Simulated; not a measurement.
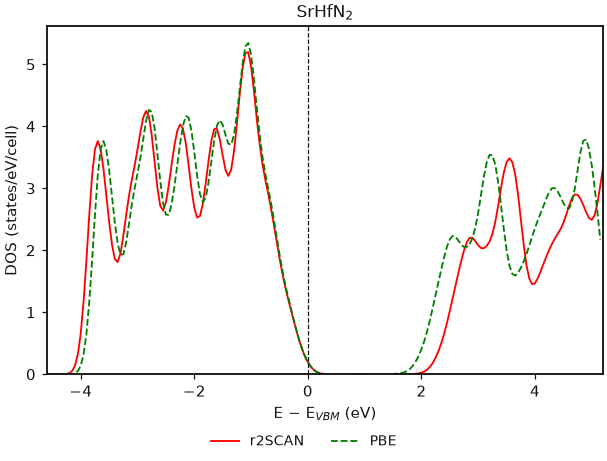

Total densities of states of SrHfN$_{2}$, space group P3m1, 4 atoms in the cell, hydrostatic strain −2.0%, by two methods on the same cell. The curves are built from the levels of the k mesh with Gaussians 0.3 eV wide, which also blur the band edges. Each is counted from its own valence-band top.

Q: What changes from one method to the other?

A: r2SCAN gives a gap of 2.04 eV and PBE gives a gap of 1.68 eV.

Settings. r2SCAN: DFT, r2SCAN, plane waves, PAW, no spin polarisation, 12×12×4 k mesh, 500 eV cutoff. PBE: DFT, PBE, plane waves, PAW, no spin polarisation, 12×12×4 k mesh, 420 eV cutoff.

Spin-orbit coupling is left out, which matters for Hf.

Wall-clock times with 4 atoms in the input: PBE single point, 5.3 s; r2SCAN single point, 11 s. They ran on 4 threads of Arm Neoverse V1. Each time covers all that its run computed. The hosts were shared, and the program was a development build.
